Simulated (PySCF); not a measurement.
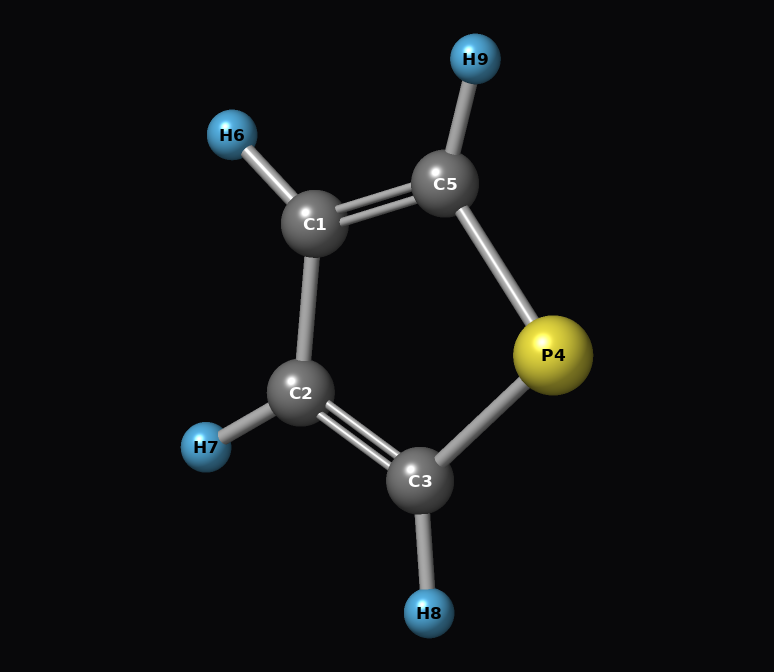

State: charge −1, singlet. Computed geometry: PBE0-D3(BJ)/def2-SVP optimisation. No frequency run is at hand to confirm it as a minimum. Properties computed with B3LYP/pcJ-1 indirect spin-spin coupling, non-relativistic, gas phase (PySCF 2.14.0). Isotopes: 13C, 1H, 31P.

Give the spin–spin coupling constants of these pairs, with the number of bonds between them: C2/C3, C5/H9, C2/H8, P4/H8, C3/H6, P4/H7, C5/H8, H6/H7.

```csv
pair,bonds apart,J (Hz)
"C2, C3",1,62.8
"C5, H9",1,159.6
"C2, H8",2,3.1
"P4, H8",2,47.2
"C3, H6",3,10.9
"P4, H7",3,5.0
"C5, H8",3,7.9
"H6, H7",3,4.0
```

The B3LYP/pcJ-1 indirect spin-spin coupling run behind this (9 atoms in its input) took 34 s of wall time on one thread of Arm Neoverse V1, with a peak memory of 0.79 GiB. The host was shared with other jobs, which can slow a run.
